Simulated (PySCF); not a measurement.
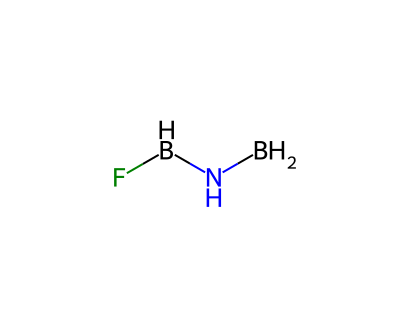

Source: calculation with PySCF.

Skeletal drawing of a molecule.

Q: Give its SMILES.

A: BNBF

Q: What is the molecular formula?

A: B2FH4N.

Cost: the PBE0-D3(BJ)/def2-SVP geometry optimisation behind this (8 atoms in its input) needed 34 s of wall time on one thread of Arm Neoverse N1, with a peak memory of 0.32 GiB. The host was shared, so the time is rough.
